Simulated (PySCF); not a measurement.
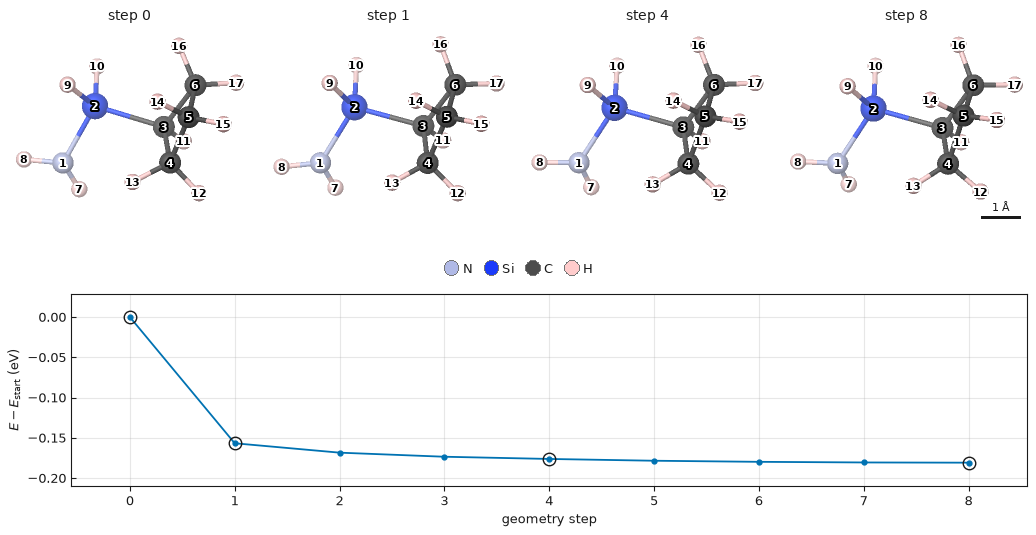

Frames of a relaxation of C4H11NSi, marked on the history of the run. Style: ball-and-stick. Shown from a free direction.

The start comes from GFN2-xTB. Its atoms were then displaced at random by about 0.01 Å.

Computed with PBE0-D3(BJ)/def2-SVP geometry optimisation, gas phase in PySCF. 

What happens along the run?

The energy falls by 0.181 eV in 8 geometry steps. The atom that moves furthest after the best rigid fit is H7 (0.37 Å). Largest moves by element: H 0.37 Å, N 0.09 Å, Si 0.07 Å, C 0.07 Å. Near-neighbour distances that change, for instance: C4–C5 1.498 → 1.541 Å, Si2–H10 1.464 → 1.506 Å, C3–H11 1.079 → 1.104 Å, N1–Si2 1.712 → 1.737 Å. Among the angles between lasting bonds that change: N1–Si2–C3 104.7° → 109.8°, C3–C4–H13 112.6° → 117.4°, Si2–C3–H11 112.0° → 108.7°. From step 0 to 1: H8 moves most (0.30 Å), energy −0.157 eV. From step 1 to 4: H8 moves most (0.11 Å), energy −0.019 eV. From step 4 to 8: H7 moves most (0.11 Å), energy −0.005 eV.

```
step  E − E(0), eV
   0        0.0000
   1       -0.1567
   2       -0.1684
   3       -0.1735
   4       -0.1762
   5       -0.1784
   6       -0.1798
   7       -0.1806
   8       -0.1808
```

The PBE0-D3(BJ)/def2-SVP geometry optimisation behind this (17 atoms in its input) took 88 s of wall time on one thread of Intel Xeon Platinum 8259CL, with a peak memory of 0.69 GiB. The host was shared with other jobs.
